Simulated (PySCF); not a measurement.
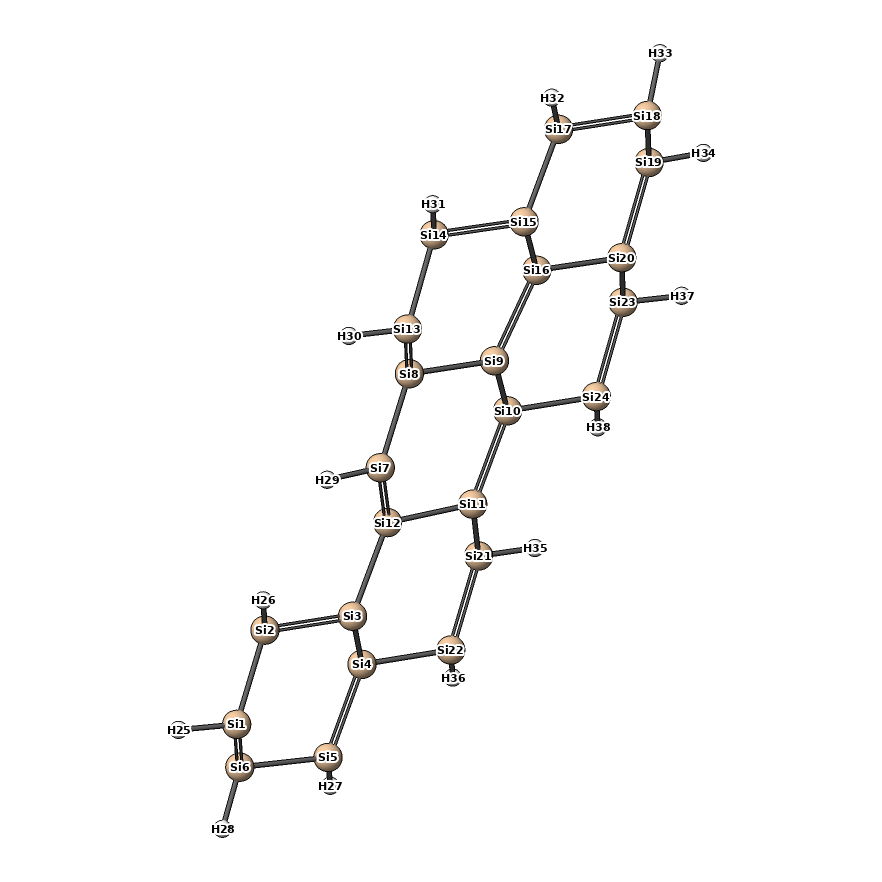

The questions are on isotropic NMR shieldings of the H atoms. The computed structure is the end point of a GFN1-xTB optimisation. No frequency run is at hand to confirm it as a minimum. Properties computed with GIAO KT3/pcSseg-1 NMR shielding, non-relativistic, gas phase (PySCF 2.14.0).

List the isotropic NMR shieldings of the H atoms.

```csv
atom,σ (ppm)
H25,23.98
H26,23.04
H27,23.62
H28,23.93
H29,22.82
H30,23.62
H31,23.46
H32,23.34
H33,24.35
H34,23.18
H35,23.14
H36,23.81
H37,23.66
H38,23.05
```

The geometry is semi-empirical. Around Si such bond lengths and angles can be off by a tenth of an ångström or more and by several degrees, and values that hang on the shape move with them.

The KT3/pcSseg-1 NMR shielding run behind this (38 atoms in its input) needed 41 s of wall time on 2 threads of Arm Neoverse V1, with a peak memory of 1.1 GiB. The host was shared with other jobs, which can slow a run.
